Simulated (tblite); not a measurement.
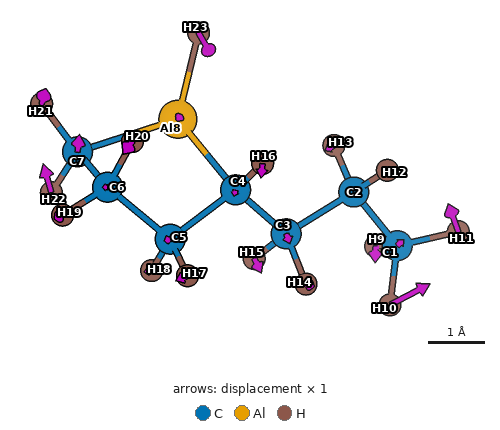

A relaxation of C7H15Al. The starting structure is drawn; purple arrows show the displacements, at their true length. The two geometries are superimposed by the best rigid fit.

A ball-and-stick model, seen from a free direction.

Method: GFN2-xTB geometry optimisation, gas phase in tblite. 

Q: Which element moves most?

A: Hydrogen: up to 0.95 Å, against 0.37 Å for carbon.

Q: Describe the change and its energy.

A: The largest move after the best rigid fit is that of H23, 0.95 Å. By element the largest moves are H 0.95 Å, C 0.37 Å, Al 0.18 Å. Among the contacts that change: C3–C4 1.476 → 1.532 Å, Al8–H23 1.596 → 1.542 Å, C1–H10 1.134 → 1.088 Å, C5–C6 1.504 → 1.538 Å. Among the angles between lasting bonds that change: C7–Al8–H23 120.1° → 131.7°, C4–Al8–H23 120.8° → 131.1°, Al8–C7–H21 111.2° → 120.3°. Among other motions, torsion angles change about C1–C2 by about 25°. The energy falls by 20.9 kcal/mol in 124 geometry steps. Cost: 1.9 s on 1 thread of Arm Neoverse N1, with other jobs on the host.
